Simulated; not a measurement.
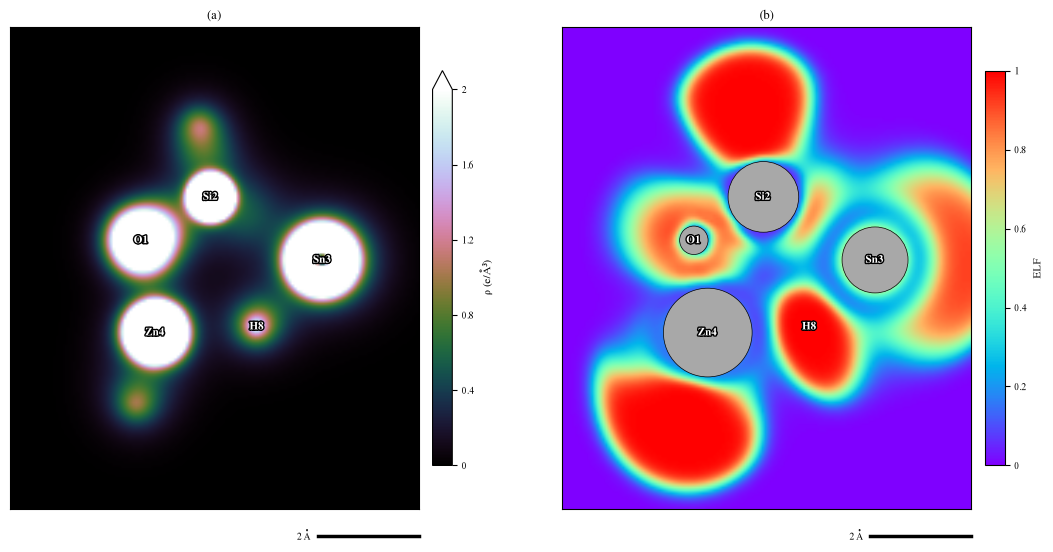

Figure 1: H$_{4}$OSiSnZn. (a) electron density; (b) ELF on the plane of atoms O1, Si2 and Sn3. Grey discs cover the atomic cores in the ELF map.

Geometry: r2SCAN-D4/def2-SVP; core potentials replace the inner electrons of Sn.

The calculation used isolated molecule in a Gaussian basis; Kohn-Sham density functional theory, functional PBE0.

Input

```
crystal:
  periodic: [false, false, false]
  atoms:
    - {symbol: O, position_ang: [-1.260856, -1.811994, -0.309389]}
    - {symbol: Si, position_ang: [-0.595636, -3.172143, -0.895364]}
    - {symbol: Sn, position_ang: [1.313957, -2.972676, -2.557021]}
    - {symbol: Zn, position_ang: [-0.575113, -0.270773, -1.075962]}
    - {symbol: H, position_ang: [-0.476942, 1.220180, -1.359917]}
    - {symbol: H, position_ang: [-1.049645, -4.394302, -0.155688]}
    - {symbol: H, position_ang: [1.072342, -3.171380, -0.541845]}
    - {symbol: H, position_ang: [0.881678, -1.223955, -2.097130]}
basis:
  gaussian: {orbitals: def2-TZVPD}
output: {forces: true, orbitals: {seedname: orbitals}}
total_charge: 0
hamiltonian: {xc: pbe0}
```

Run with:

```sh
dft run input.yaml --threads 2 --pin off --max-ram 4350MiB --events-out events.jsonl --progress --plain --runs-dir runs
```

Q: What do the fields say about this system?

A: Atoms in the plane: O, Si, Sn, Zn and H. Si–O (1.62 Å): ρ is about 1.2 e/Å³ halfway; the ELF peaks at about 0.85 between the atoms (a polar covalent bond). Zn–O (1.85 Å): ρ is about 0.75 e/Å³ halfway; the ELF peaks at about 0.85 in the valence shell of O, 0.6 Å from its nucleus, and is about 0.15 at the midpoint. Si–Sn (2.54 Å): ρ is about 0.44 e/Å³ halfway; the ELF peaks at about 0.80 between the atoms. Sn–H (1.86 Å): ρ at the midpoint is about 0.78 e/Å³; the ELF climbs to about 1 towards the hydrogen. The ELF also peaks beside O1, away from the bonds: lone-pair regions.

The run behind this (8 atoms in its input) took 15 s (wall time) on 2 threads of Arm Neoverse V2. The host was shared with other jobs. The program was a development build.
